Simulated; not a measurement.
# States layer by layer in Mg/Pt(111)

The density of states of Mg/Pt(111), projected onto the atoms of each layer (PBE, 6 × 6 k-points in the plane). Symbols along the top name the layers, the dashed line is the Fermi level. The brightest or darkest 1 % of values share one colour.

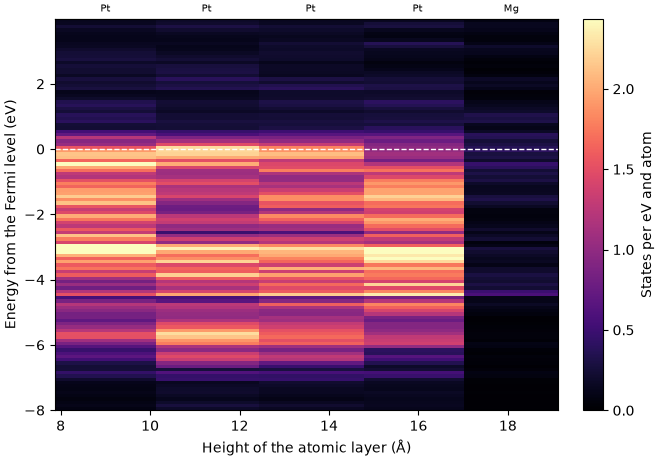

Within 1 eV of the Fermi level the Pt layer at 9.0 Å has the most states, 1.26 per eV and atom, and the Mg layer at 18.1 Å the fewest, 0.29. There is one Mg atom to 13.3 Å² of surface. Mg sits on the upper face alone, in hcp hollows; whether it would rather sit elsewhere isn't told here. The lower face is bare. Spin–orbit coupling is left out.

Values given without a source come from calculations.

Cost of the run (relaxation of atoms and DOS, PBE, MgPt8, 18 atoms, k-mesh 6×6×1, cutoff 420 eV): 4.6 min of wall time on 4 threads of Intel Xeon Platinum 8559C (Emerald Rapids), shared host.
